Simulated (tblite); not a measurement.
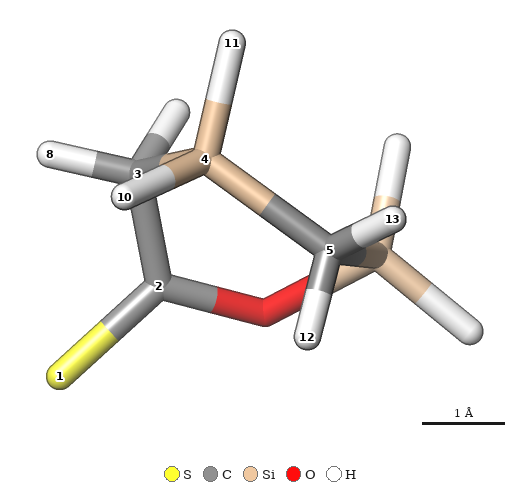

*The input geometry (stick view, seen at a tilt; atoms are numbered from 1 in the order of the input).*

## Geometry relaxation of C3H8OSSi2 (part 1 of 3)

C3H8OSSi2, SMILES S=C1C[SiH2]C[SiH2]O1, computed with GFN2-xTB geometry optimisation, gas phase (tblite 0.8.0).

It belongs to a series of runs on one base structure; here: ring closed by a new Si-C bond.

### The program's output
```
step      E/eV     max force
  0    -579.52231    2.459
  1    -579.69486    1.440
  2    -579.78033    0.731
  3    -579.80825    0.486
  4    -579.83884    0.429
  5    -579.85510    0.382
  6    -579.87274    0.378
  7    -579.88794    0.273
  8    -579.90226    0.390
  9    -579.91300    0.334
 10    -579.92111    0.199
 11    -579.92695    0.176
 12    -579.93174    0.160
 13    -579.93514    0.134
 14    -579.93768    0.124
 15    -579.94017    0.161
 16    -579.94270    0.150
 17    -579.94480    0.103
 18    -579.94619    0.105
 19    -579.94719    0.107
 20    -579.94828    0.106
 21    -579.94986    0.127
 22    -579.95192    0.129
 23    -579.95393    0.110
 24    -579.95530    0.080
 25    -579.95619    0.067
 26    -579.95712    0.096
 27    -579.95849    0.138
 28    -579.96041    0.142
 29    -579.96256    0.111
 30    -579.96432    0.095
 31    -579.96566    0.081
 32    -579.96686    0.097
 33    -579.96807    0.117
 34    -579.96927    0.091
 35    -579.97040    0.096
 36    -579.97149    0.092
 37    -579.97260    0.097
 38    -579.97371    0.108
 39    -579.97464    0.074
 40    -579.97536    0.075
 41    -579.97596    0.060
 42    -579.97652    0.061
 43    -579.97712    0.059
 44    -579.97779    0.097
 45    -579.97848    0.104
 46    -579.97910    0.063
 47    -579.97956    0.048
 48    -579.97994    0.061
 49    -579.98040    0.098
 50    -579.98098    0.110
 51    -579.98159    0.074
 52    -579.98208    0.063
 53    -579.98246    0.049
 54    -579.98280    0.065
 55    -579.98320    0.058
 56    -579.98358    0.046
 57    -579.98400    0.059
 58    -579.98464    0.085
 59    -579.98566    0.103
 60    -579.98691    0.088
 61    -579.98802    0.073
 62    -579.98879    0.057
 63    -579.98935    0.076
 64    -579.99000    0.093
 65    -579.99075    0.089
 66    -579.99146    0.078
 67    -579.99214    0.049
 68    -579.99269    0.045
 69    -579.99300    0.047
 70    -579.99350    0.050
 71    -579.99386    0.042
 72    -579.99415    0.030
 73    -579.99431    0.025
 74    -579.99442    0.024
 75    -579.99455    0.030
 76    -579.99473    0.032
 77    -579.99491    0.031
 78    -579.99504    0.026
 79    -579.99513    0.024
 80    -579.99524    0.027
 81    -579.99544    0.028
 82    -579.99559    0.027
 83    -579.99570    0.028
 84    -579.99576    0.025
 85    -579.99582    0.022
 86    -579.99592    0.023
 87    -579.99606    0.028
 88    -579.99622    0.027
 89    -579.99633    0.019
 90    -579.99639    0.022
 91    -579.99642    0.013
 92    -579.99645    0.014
 93    -579.99652    0.018
 94    -579.99659    0.022
 95    -579.99665    0.016
 96    -579.99668    0.010
 97    -579.99669    0.012
 98    -579.99671    0.011
 99    -579.99673    0.013
100    -579.99676    0.013
101    -579.99678    0.006
```

### Trajectory as extended XYZ (Å, eV, eV/Å), 32 of the 102 frames kept, from step=0 to step=101
```
15
Properties=species:S:1:pos:R:3:forces:R:3 step=0 energy=-579.52231
S    -1.7564   -1.9057    1.7664    0.7750   0.1270  -0.4690
C    -0.8031   -1.3847    0.5297    0.9120  -0.9770   0.3930
C    -1.3738   -0.5385   -0.5259    0.1020  -0.6730  -0.9480
Si   -0.7138    1.2162   -0.2770   -0.5970   0.9780   0.4770
C     0.9988    1.0938    0.4892    0.0750  -0.3410   0.4690
Si    1.6843   -0.5464   -0.1522   -0.3600  -1.2240   1.0390
O     0.5540   -1.7299    0.4701   -1.0510   2.1310  -0.6340
H    -2.4719   -0.5656   -0.5482    0.4170  -0.0900   0.3010
H    -1.0324   -0.8761   -1.5296   -0.0710   0.0600   0.5520
H    -1.6427    1.8971    0.6534    0.1490  -0.0560  -0.2020
H    -0.6998    1.8268   -1.6051    0.0520   0.1030  -0.0560
H     0.9418    0.9556    1.5969    0.0340   0.5120  -0.7980
H     1.6310    1.9400    0.2265   -0.0870  -0.1110   0.3020
H     2.9937   -0.7738    0.4798   -0.3810  -0.2980  -0.1240
H     1.6858   -0.6008   -1.5959    0.0310  -0.1420  -0.3010
15
Properties=species:S:1:pos:R:3:forces:R:3 step=3 energy=-579.80825
S    -1.7181   -1.9082    1.7558    0.3030  -0.2050   0.1320
C    -0.7865   -1.4045    0.5185   -0.3000   0.2680  -0.2730
C    -1.3643   -0.5597   -0.5416   -0.0060   0.1890  -0.0170
Si   -0.7344    1.2461   -0.2615    0.0500  -0.1010  -0.0710
C     0.9982    1.0776    0.4896   -0.1140  -0.0240  -0.2260
Si    1.6663   -0.5908   -0.1206    0.1520   0.2880  -0.2830
O     0.5259   -1.6389    0.4458    0.0750  -0.0150   0.1030
H    -2.4520   -0.5745   -0.5317    0.0550  -0.1440   0.1390
H    -1.0282   -0.8810   -1.5209    0.1340  -0.1020  -0.1420
H    -1.6452    1.9021    0.6520   -0.2150   0.1790   0.1490
H    -0.6969    1.8339   -1.6056    0.0100   0.0840   0.0620
H     0.9421    0.9846    1.5730   -0.0510   0.2500   0.0330
H     1.6262    1.9299    0.2442    0.0090  -0.1070   0.0930
H     2.9748   -0.7981    0.4773   -0.1400  -0.4170   0.0800
H     1.6879   -0.6106   -1.5964    0.0370  -0.1430   0.2210
15
Properties=species:S:1:pos:R:3:forces:R:3 step=7 energy=-579.88794
S    -1.6439   -1.9464    1.7661    0.0020  -0.0050  -0.0940
C    -0.7927   -1.3794    0.4963    0.2270  -0.0290   0.1480
C    -1.3669   -0.5403   -0.5673   -0.0220  -0.1930   0.1890
Si   -0.7554    1.2599   -0.2592   -0.0960   0.1140   0.0110
C     0.9827    1.0815    0.4728    0.0130   0.1760   0.0580
Si    1.6763   -0.5688   -0.1314   -0.0740  -0.1180   0.2000
O     0.5221   -1.6013    0.4463    0.1760  -0.0110  -0.1240
H    -2.4480   -0.6028   -0.5083   -0.0820   0.0010  -0.1670
H    -1.0082   -0.8946   -1.5368   -0.1080   0.1070   0.0650
H    -1.6750    1.9292    0.6663    0.0340  -0.0310  -0.0770
H    -0.6948    1.8576   -1.5952   -0.0260   0.1160   0.0030
H     0.9273    1.0385    1.5592   -0.0900  -0.0410   0.0800
H     1.6309    1.9176    0.2562    0.0550   0.1930  -0.1850
H     2.9416   -0.8986    0.4963   -0.0770  -0.2370   0.0730
H     1.6996   -0.6442   -1.5834    0.0680  -0.0420  -0.1800
15
Properties=species:S:1:pos:R:3:forces:R:3 step=10 energy=-579.92111
S    -1.6081   -1.9699    1.7643   -0.0660   0.0110   0.0210
C    -0.7676   -1.3706    0.5050   -0.0850  -0.1540  -0.0940
C    -1.3720   -0.5443   -0.5600    0.0610   0.0130   0.1690
Si   -0.7745    1.2743   -0.2598    0.1260  -0.0900  -0.0320
C     0.9778    1.1081    0.4722    0.0700  -0.0660  -0.0920
Si    1.6813   -0.5580   -0.1246    0.0640   0.0130  -0.0960
O     0.5405   -1.6003    0.4371    0.0040   0.0270  -0.0530
H    -2.4585   -0.6186   -0.5185    0.1230  -0.0200  -0.0300
H    -1.0124   -0.8860   -1.5352   -0.0700   0.0860   0.1250
H    -1.6886    1.9405    0.6648   -0.0280   0.0040  -0.0160
H    -0.6987    1.8864   -1.5887   -0.0570   0.0830   0.0000
H     0.9075    1.0610    1.5609    0.0150   0.0340  -0.0430
H     1.6386    1.9368    0.2361   -0.1200   0.0660  -0.0390
H     2.9139   -0.9851    0.5178   -0.1020  -0.0680   0.0220
H     1.7162   -0.6664   -1.5934    0.0650   0.0630   0.1570
15
Properties=species:S:1:pos:R:3:forces:R:3 step=13 energy=-579.93514
S    -1.6020   -1.9791    1.7653   -0.0310  -0.0580   0.0320
C    -0.7622   -1.3868    0.5026   -0.0210  -0.0210   0.0290
C    -1.3683   -0.5448   -0.5409   -0.0110   0.0810  -0.0970
Si   -0.7705    1.2737   -0.2619   -0.0030   0.0220   0.0140
C     0.9843    1.1130    0.4636    0.0040  -0.0190  -0.0250
Si    1.6889   -0.5545   -0.1267    0.0050   0.0030   0.0530
O     0.5474   -1.5982    0.4262   -0.0680  -0.0900   0.0250
H    -2.4510   -0.6265   -0.5249   -0.0260   0.0180   0.1180
H    -1.0213   -0.8714   -1.5204    0.0830   0.0080  -0.0410
H    -1.6945    1.9433    0.6590    0.0460  -0.0350  -0.0550
H    -0.7081    1.9083   -1.5851   -0.0550   0.0060   0.0440
H     0.9022    1.0736    1.5539    0.0780   0.0270  -0.1050
H     1.6273    1.9542    0.2214   -0.0740   0.0110  -0.0090
H     2.8911   -1.0299    0.5306    0.0020  -0.0250   0.0460
H     1.7323   -0.6670   -1.5847    0.0730   0.0720  -0.0310
15
Properties=species:S:1:pos:R:3:forces:R:3 step=16 energy=-579.94270
S    -1.6013   -1.9929    1.7683    0.0030  -0.0150  -0.0840
C    -0.7653   -1.3962    0.5021    0.0020   0.0960   0.0100
C    -1.3668   -0.5381   -0.5387   -0.0110  -0.1240   0.0380
Si   -0.7682    1.2749   -0.2625   -0.0440  -0.0070  -0.0220
C     0.9875    1.1129    0.4518   -0.0280   0.0330  -0.0240
Si    1.6925   -0.5562   -0.1217   -0.0590  -0.1340   0.0330
O     0.5438   -1.6064    0.4222    0.0230   0.0030  -0.0120
H    -2.4487   -0.6279   -0.5113   -0.0280   0.0580   0.0350
H    -1.0145   -0.8620   -1.5178    0.0240  -0.0060  -0.0270
H    -1.6933    1.9417    0.6501   -0.0090   0.0200   0.0400
H    -0.7220    1.9230   -1.5771   -0.0350   0.0080  -0.0090
H     0.9107    1.0859    1.5380    0.0430  -0.0100   0.0640
H     1.6108    1.9663    0.2106    0.0430   0.0170  -0.0790
H     2.8771   -1.0607    0.5453    0.0170   0.0070   0.0480
H     1.7534   -0.6563   -1.5811    0.0580   0.0540  -0.0110
15
Properties=species:S:1:pos:R:3:forces:R:3 step=20 energy=-579.94828
S    -1.6058   -2.0047    1.7586   -0.0240  -0.0220   0.0040
C    -0.7664   -1.3947    0.5035    0.0060  -0.0580  -0.0170
C    -1.3679   -0.5443   -0.5355   -0.0050   0.0870  -0.0320
Si   -0.7720    1.2726   -0.2646   -0.0030   0.0310   0.0360
C     0.9887    1.1143    0.4428    0.0090  -0.0290   0.0160
Si    1.6911   -0.5698   -0.1159    0.0540   0.0910   0.0100
O     0.5415   -1.6156    0.4196   -0.0070   0.0110   0.0030
H    -2.4508   -0.6190   -0.4977   -0.0010  -0.0050  -0.0280
H    -1.0094   -0.8576   -1.5171   -0.0510  -0.0370   0.0140
H    -1.6936    1.9428    0.6515    0.0010  -0.0030   0.0300
H    -0.7395    1.9329   -1.5745   -0.0300  -0.0230   0.0000
H     0.9257    1.0923    1.5330    0.0190   0.0270  -0.0330
H     1.6053    1.9723    0.1876    0.0200  -0.0920  -0.0480
H     2.8703   -1.0757    0.5640   -0.0190   0.0200   0.0260
H     1.7785   -0.6377   -1.5772    0.0300   0.0030   0.0190
15
Properties=species:S:1:pos:R:3:forces:R:3 step=23 energy=-579.95393
S    -1.6122   -2.0248    1.7413   -0.0130  -0.0340   0.0190
C    -0.7673   -1.3998    0.4973   -0.0130  -0.0270   0.0100
C    -1.3701   -0.5397   -0.5340   -0.0050   0.0390  -0.0110
Si   -0.7803    1.2755   -0.2595    0.0430   0.0920   0.0430
C     0.9903    1.1105    0.4344   -0.0300   0.0410  -0.0120
Si    1.6987   -0.5712   -0.1082   -0.0100   0.0220   0.0670
O     0.5406   -1.6158    0.4149   -0.0050  -0.0120  -0.0210
H    -2.4526   -0.6079   -0.4901   -0.0280  -0.0360  -0.0340
H    -1.0183   -0.8637   -1.5134   -0.0440   0.0140  -0.0400
H    -1.6982    1.9479    0.6681    0.0760  -0.0600  -0.0340
H    -0.7682    1.9396   -1.5736   -0.0140  -0.0560   0.0880
H     0.9481    1.1090    1.5259   -0.0010   0.0600  -0.0570
H     1.6101    1.9540    0.1439    0.0120  -0.0270   0.0080
H     2.8572   -1.0900    0.5954    0.0120   0.0280   0.0220
H     1.8177   -0.6156   -1.5644    0.0180  -0.0410  -0.0470
15
Properties=species:S:1:pos:R:3:forces:R:3 step=26 energy=-579.95712
S    -1.6166   -2.0392    1.7333    0.0200  -0.0150  -0.0240
C    -0.7702   -1.4046    0.4940   -0.0230   0.0280  -0.0170
C    -1.3722   -0.5343   -0.5331   -0.0210  -0.0450   0.0100
Si   -0.7797    1.2822   -0.2531    0.0000  -0.0950  -0.0110
C     0.9898    1.1125    0.4278    0.0480   0.0120  -0.0150
Si    1.7014   -0.5706   -0.1000   -0.0260  -0.0480  -0.0320
O     0.5389   -1.6177    0.4099   -0.0240  -0.0050  -0.0130
H    -2.4556   -0.6059   -0.4901   -0.0030  -0.0070  -0.0090
H    -1.0284   -0.8636   -1.5149   -0.0150   0.0570  -0.0110
H    -1.6934    1.9449    0.6753    0.0090  -0.0010   0.0490
H    -0.7851    1.9383   -1.5646    0.0020   0.0080  -0.0030
H     0.9595    1.1257    1.5172   -0.0140   0.0630   0.0200
H     1.6150    1.9434    0.1208    0.0400   0.0570  -0.0030
H     2.8514   -1.0941    0.6152    0.0070   0.0420   0.0170
H     1.8408   -0.6088   -1.5596    0.0010  -0.0490   0.0430
15
Properties=species:S:1:pos:R:3:forces:R:3 step=29 energy=-579.96256
S    -1.6220   -2.0694    1.7140   -0.0020  -0.0010  -0.0020
C    -0.7806   -1.4099    0.4852    0.0060  -0.0700  -0.0360
C    -1.3824   -0.5336   -0.5320   -0.0430   0.0020  -0.0530
Si   -0.7771    1.2765   -0.2415   -0.0400  -0.0720  -0.0190
C     1.0001    1.1205    0.4139    0.0920  -0.0330   0.0320
Si    1.7003   -0.5795   -0.0880    0.0660   0.0520  -0.0070
O     0.5290   -1.6234    0.3971   -0.0080   0.0010   0.0050
H    -2.4650   -0.6049   -0.4940   -0.0470   0.0210   0.0520
H    -1.0521   -0.8492   -1.5226    0.0600   0.0250   0.0010
H    -1.6774    1.9351    0.6992   -0.0220   0.0110   0.0890
H    -0.8148    1.9338   -1.5462    0.0130   0.0590  -0.0930
H     0.9774    1.1727    1.5033    0.0210   0.0110  -0.0080
H     1.6341    1.9359    0.0792   -0.0250   0.0300  -0.0160
H     2.8443   -1.0848    0.6545   -0.0420   0.0340  -0.0040
H     1.8816   -0.6118   -1.5441   -0.0310  -0.0690   0.0600
15
Properties=species:S:1:pos:R:3:forces:R:3 step=33 energy=-579.96807
S    -1.6235   -2.1036    1.6926   -0.0090   0.0020  -0.0400
C    -0.7897   -1.4261    0.4674    0.0070   0.0210  -0.0130
C    -1.3982   -0.5346   -0.5363    0.0310  -0.0040   0.0340
Si   -0.7806    1.2698   -0.2332    0.0060   0.0700  -0.0090
C     1.0160    1.1278    0.4001   -0.1010   0.0520  -0.0290
Si    1.7074   -0.5800   -0.0726   -0.0430  -0.0030   0.0250
O     0.5217   -1.6246    0.3821    0.0250   0.0110  -0.0120
H    -2.4822   -0.6016   -0.4864    0.0280   0.0050  -0.0030
H    -1.0637   -0.8314   -1.5314   -0.0100  -0.0090   0.0030
H    -1.6633    1.9252    0.7366    0.0470  -0.0500  -0.0020
H    -0.8432    1.9419   -1.5382    0.0190  -0.0040   0.0380
H     1.0020    1.2238    1.4860    0.0440  -0.0380   0.0060
H     1.6449    1.9340    0.0318   -0.0520   0.0050  -0.0240
H     2.8277   -1.0825    0.6992    0.0330   0.0000   0.0420
H     1.9204   -0.6301   -1.5197   -0.0250  -0.0590  -0.0150
15
Properties=species:S:1:pos:R:3:forces:R:3 step=36 energy=-579.97149
S    -1.6309   -2.1250    1.6712    0.0070  -0.0190  -0.0410
C    -0.7944   -1.4372    0.4534    0.0130   0.0840   0.0340
C    -1.4053   -0.5338   -0.5370    0.0450   0.0520  -0.0050
Si   -0.7821    1.2731   -0.2289   -0.0290  -0.0640   0.0030
C     1.0152    1.1384    0.3891    0.0330  -0.0340  -0.0080
Si    1.7085   -0.5777   -0.0584    0.0000  -0.0250  -0.0370
O     0.5192   -1.6263    0.3711   -0.0230  -0.0080   0.0200
H    -2.4909   -0.5965   -0.4815    0.0860  -0.0040  -0.0190
H    -1.0729   -0.8200   -1.5368   -0.0370  -0.0100   0.0150
H    -1.6445    1.9084    0.7655   -0.0220   0.0030   0.0270
H    -0.8583    1.9460   -1.5299    0.0100   0.0250   0.0110
H     1.0276    1.2501    1.4740   -0.0040  -0.0120  -0.0170
H     1.6424    1.9333   -0.0050   -0.0420   0.0190  -0.0200
H     2.8225   -1.0701    0.7347   -0.0180   0.0240   0.0160
H     1.9394   -0.6548   -1.5035   -0.0180  -0.0310   0.0200
15
Properties=species:S:1:pos:R:3:forces:R:3 step=39 energy=-579.97464
S    -1.6378   -2.1506    1.6430   -0.0200  -0.0170   0.0000
C    -0.7967   -1.4364    0.4449    0.0220  -0.0110   0.0320
C    -1.4050   -0.5259   -0.5379   -0.0060  -0.0040  -0.0280
Si   -0.7868    1.2715   -0.2231    0.0280   0.0340   0.0420
C     1.0176    1.1437    0.3751    0.0560  -0.0480  -0.0080
Si    1.7099   -0.5800   -0.0476    0.0420  -0.0040  -0.0050
O     0.5149   -1.6283    0.3634    0.0230   0.0020   0.0490
H    -2.4873   -0.5913   -0.4785   -0.0330   0.0090  -0.0020
H    -1.0869   -0.8115   -1.5405    0.0270  -0.0170  -0.0300
H    -1.6295    1.8920    0.7974   -0.0400   0.0130   0.0100
H    -0.8738    1.9548   -1.5180   -0.0030   0.0330   0.0210
H     1.0538    1.2748    1.4578   -0.0320   0.0030  -0.0420
H     1.6322    1.9345   -0.0469   -0.0150  -0.0030  -0.0050
H     2.8128   -1.0570    0.7744   -0.0500   0.0300  -0.0130
H     1.9584   -0.6822   -1.4854    0.0000  -0.0200  -0.0210
15
Properties=species:S:1:pos:R:3:forces:R:3 step=42 energy=-579.97652
S    -1.6419   -2.1727    1.6235   -0.0160   0.0090  -0.0070
C    -0.7961   -1.4370    0.4412   -0.0150  -0.0330  -0.0270
C    -1.4055   -0.5215   -0.5404    0.0030  -0.0340   0.0240
Si   -0.7879    1.2747   -0.2141    0.0000   0.0050   0.0010
C     1.0246    1.1432    0.3624   -0.0370   0.0370  -0.0250
Si    1.7154   -0.5826   -0.0420   -0.0270  -0.0110  -0.0260
O     0.5152   -1.6277    0.3644    0.0110   0.0230   0.0450
H    -2.4885   -0.5874   -0.4758   -0.0030   0.0100  -0.0120
H    -1.0924   -0.8077   -1.5459    0.0260   0.0060   0.0170
H    -1.6264    1.8845    0.8198   -0.0050  -0.0040  -0.0230
H    -0.8868    1.9677   -1.5054   -0.0040   0.0240   0.0560
H     1.0674    1.2951    1.4411   -0.0030  -0.0110  -0.0060
H     1.6248    1.9344   -0.0783    0.0330  -0.0140  -0.0050
H     2.7982   -1.0528    0.8032    0.0280   0.0060   0.0190
H     1.9755   -0.7022   -1.4755    0.0090  -0.0150  -0.0320
15
Properties=species:S:1:pos:R:3:forces:R:3 step=46 energy=-579.97910
S    -1.6600   -2.1993    1.5936   -0.0140  -0.0210   0.0110
C    -0.7997   -1.4473    0.4325   -0.0060   0.0140   0.0310
C    -1.4050   -0.5213   -0.5408    0.0070   0.0270  -0.0120
Si   -0.7895    1.2752   -0.2002   -0.0430  -0.0420  -0.0180
C     1.0298    1.1478    0.3395    0.0110  -0.0130   0.0000
Si    1.7178   -0.5877   -0.0399    0.0050   0.0280   0.0220
O     0.5153   -1.6239    0.3804   -0.0310   0.0010  -0.0050
H    -2.4894   -0.5782   -0.4775    0.0280  -0.0280  -0.0120
H    -1.0934   -0.7996   -1.5490    0.0280   0.0150   0.0130
H    -1.6208    1.8691    0.8472   -0.0100  -0.0040   0.0020
H    -0.9056    1.9905   -1.4735   -0.0240   0.0390  -0.0130
H     1.0877    1.3166    1.4147    0.0250  -0.0050   0.0040
H     1.6240    1.9303   -0.1230    0.0380  -0.0050  -0.0060
H     2.7874   -1.0272    0.8436   -0.0050   0.0030  -0.0430
H     1.9970   -0.7369   -1.4694   -0.0080  -0.0100   0.0280
15
Properties=species:S:1:pos:R:3:forces:R:3 step=49 energy=-579.98040
S    -1.6657   -2.2039    1.5902   -0.0140  -0.0100  -0.0010
C    -0.8003   -1.4465    0.4360   -0.0040   0.0130   0.0250
C    -1.4013   -0.5209   -0.5414    0.0000  -0.0190   0.0100
Si   -0.7953    1.2723   -0.2001    0.0510   0.0840   0.0060
C     1.0291    1.1487    0.3338    0.0050   0.0110   0.0070
Si    1.7165   -0.5856   -0.0414   -0.0190  -0.0210   0.0110
O     0.5142   -1.6193    0.3910    0.0120  -0.0040  -0.0060
H    -2.4843   -0.5812   -0.4819   -0.0240  -0.0310  -0.0270
H    -1.0829   -0.7975   -1.5470    0.0260  -0.0050  -0.0130
H    -1.6253    1.8661    0.8489   -0.0050  -0.0150   0.0060
H    -0.9080    2.0055   -1.4646   -0.0320   0.0090  -0.0100
H     1.0905    1.3132    1.4099    0.0120   0.0100  -0.0040
H     1.6288    1.9296   -0.1267   -0.0100  -0.0140  -0.0020
H     2.7870   -1.0209    0.8409    0.0150  -0.0070  -0.0260
H     1.9927   -0.7514   -1.4695   -0.0110   0.0000   0.0250
```

Cost: the GFN2-xTB geometry optimisation behind this (15 atoms in its input) took 1.4 s of wall time on one thread of Arm Neoverse N1, with a peak memory of 0.18 GiB. The host was shared, so the time is rough.
